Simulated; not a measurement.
## Run report: Si2H7ClO, frequency calculation

Si2H7ClO, computed with RKS PBE0/6-31G*.

It belongs to a series of runs on one base structure; here: vibrations at the highest image of the band. Figures and captions count atoms from 1; the log counts them from 0 in places.

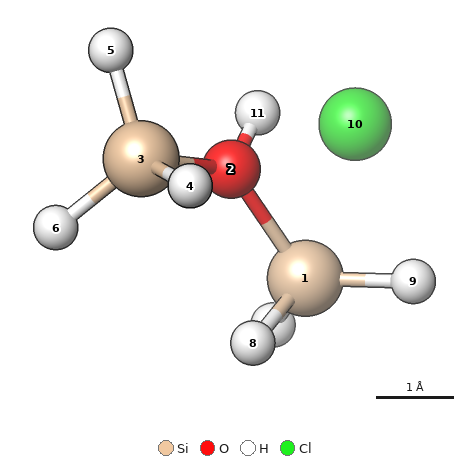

The input geometry (ball-and-stick view, seen at a tilt; atoms are numbered from 1 in the order of the input). Bond lengths as drawn: H–O 1.03 Å, H–Si 1.48 to 1.51 Å and O–Si 1.73 to 1.83 Å.

The input
```yaml
crystal:
  periodic: [false, false, false]
  atoms:
    - { symbol: Si, position_ang: [0.014099, -0.244603, 0.031919] }
    - { symbol: O, position_ang: [-0.178151, -0.726007, 1.785106] }
    - { symbol: Si, position_ang: [-1.368872, -0.289466, 2.958847] }
    - { symbol: H, position_ang: [-2.687952, -0.740112, 2.465733] }
    - { symbol: H, position_ang: [-0.949158, -1.019714, 4.175406] }
    - { symbol: H, position_ang: [-1.31712, 1.176647, 3.143256] }
    - { symbol: H, position_ang: [1.069141, 0.74372, -0.267858] }
    - { symbol: H, position_ang: [-1.231707, 0.603085, 0.161264] }
    - { symbol: H, position_ang: [-0.36512, -1.256188, -0.974399] }
    - { symbol: Cl, position_ang: [1.921287, -1.8255, 0.634776] }
    - { symbol: H, position_ang: [0.634152, -1.351764, 1.90665] }
basis:
  gaussian: { orbitals: "6-31G*" }
hamiltonian:
  xc: pbe0
phonons: {}
```

Run on 2 threads of Intel Xeon (Granite Rapids), 32 GiB of memory available, shared host.

Launch command:
```bash
dft run input.yaml --threads 2 --pin off --max-ram 3072MiB --backend cpu --events-out ev --progress --plain --runs-dir out
```

What the program printed
```
Engine: dft, x86_64-unknown-linux-gnu
Functional definition: PBE0
  parameter a = 0.25
  parameter kappa = 0.804
  parameter beta = 0.06672455060314922
  exchange = (1 - a)*pbe_x(kappa = kappa, mu = beta*pi^2/3) + a*exact_x
  correlation = pbe_c(beta = beta)
914 factors; integrals over basis functions are off by at most 6.9e-4 eV
mean field evaluation 1: about -30422.6178 eV, gradient 3.7e1 eV
mean field evaluation 2: about -30420.4939 eV, gradient 5.1e1 eV
mean field evaluation 4: about -30424.9985 eV, gradient 1.6e0 eV
mean field evaluation 8: about -30425.0311 eV, gradient 4.3e-2 eV
mean field -30425.03114416 eV, -1118.0992717210 hartree, gradient 1.1e-5 eV, S^2 0.000000; 0 other end points of the search recorded, 0 dependent functions left out
the calculation of the forces begins
reference -30425.03117499 eV, -1118.0992728540 hartree; 30, 30 occupied and 56, 56 virtual orbitals, 914 factors
these checks for a lower state are left out or cut short: stability, starts, cluster_reference, orbital_swaps, neighbouring_geometries, increment
914 factors; integrals over basis functions are off by at most 6.9e-4 eV
mean field evaluation 16: about -30425.0056 eV, gradient 1.3e-1 eV
mean field -30425.03105920 eV, -1118.0992685987 hartree, gradient 9.0e-7 eV, S^2 0.000000; 0 other end points of the search recorded, 0 dependent functions left out
[... from here on the field's lines of each further geometry are left out, up to the last ...]
the calculation of the forces begins
reference -30425.03115498 eV, -1118.0992721187 hartree; 30, 30 occupied and 56, 56 virtual orbitals, 914 factors
these checks for a lower state are left out or cut short: stability, starts, cluster_reference, orbital_swaps, neighbouring_geometries, increment
914 factors; integrals over basis functions are off by at most 6.9e-4 eV
mean field -30425.03112513 eV, -1118.0992710218 hartree, gradient 2.3e-6 eV, S^2 0.000000; 0 other end points of the search recorded, 0 dependent functions left out
the calculation of the forces begins
reference -30425.03115596 eV, -1118.0992721547 hartree; 30, 30 occupied and 56, 56 virtual orbitals, 914 factors
WARN: phonons: modes at or below zero, which the zero-point energy, F, S and C_V leave out: 1, the lowest at -165.09 cm⁻¹. A minimum has none, and a first-order saddle one
Total energy: -30425.03117499 eV, -1118.0992728540 hartree
Atom 0 at     0.014099    -0.244603     0.031919 Å, force     0.000110    -0.000077    -0.000029 eV/Å
Atom 1 at    -0.178151    -0.726007     1.785106 Å, force    -0.000144     0.000007    -0.000051 eV/Å
Atom 2 at    -1.368872    -0.289466     2.958847 Å, force     0.000096    -0.000134     0.000147 eV/Å
Atom 3 at    -2.687952    -0.740112     2.465733 Å, force     0.000021     0.000058    -0.000009 eV/Å
Atom 4 at    -0.949158    -1.019714     4.175406 Å, force     0.000015    -0.000005    -0.000003 eV/Å
Atom 5 at    -1.317120     1.176647     3.143256 Å, force    -0.000014     0.000025     0.000028 eV/Å
Atom 6 at     1.069141     0.743720    -0.267858 Å, force    -0.000020     0.000035     0.000009 eV/Å
Atom 7 at    -1.231707     0.603085     0.161264 Å, force     0.000034    -0.000045    -0.000059 eV/Å
Atom 8 at    -0.365120    -1.256188    -0.974399 Å, force    -0.000030     0.000024     0.000020 eV/Å
Atom 9 at     1.921287    -1.825500     0.634776 Å, force     0.000004    -0.000010     0.000130 eV/Å
Atom 10 at     0.634152    -1.351764     1.906650 Å, force    -0.000073     0.000122    -0.000184 eV/Å
Dipole moment:    -0.944733     0.448490     0.646400 e Å
Vibrations: -165.09 39.58 102.85 144.28 289.07 296.13 504.21 629.81 640.34 691.68 748.62 774.44 785.37 874.45 940.14 944.36 960.12 1026.67 1045.43 1161.63 2128.73 2301.42 2311.86 2335.34 2337.16 2341.27 2705.05 cm⁻¹, zero-point energy 1.801491 eV
```

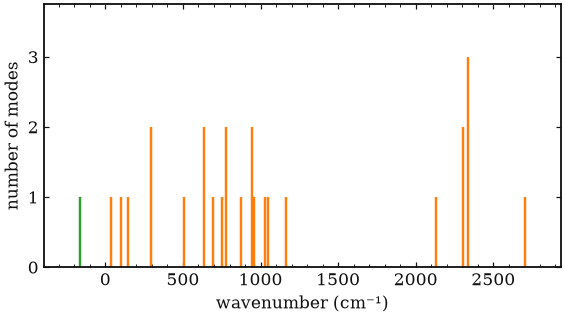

Harmonic vibrational wavenumbers from the force constants; neighbouring modes closer than 13 cm⁻¹ are counted in one stick, and imaginary ones are drawn at negative wavenumbers. 27 modes from 165i to 2705 cm⁻¹, 1 imaginary beyond 8i (165i cm⁻¹): a first-order saddle point, if the geometry is stationary.

Key numbers

- outcome: converged
- total energy: −30425.0312 eV
- mean-field energy: −30425.0312 eV
- largest force (length of the vector): under 0.001 eV/Å
- wall time: 70 s (CPU time 2.2 min)
- peak memory: 0.2 GiB
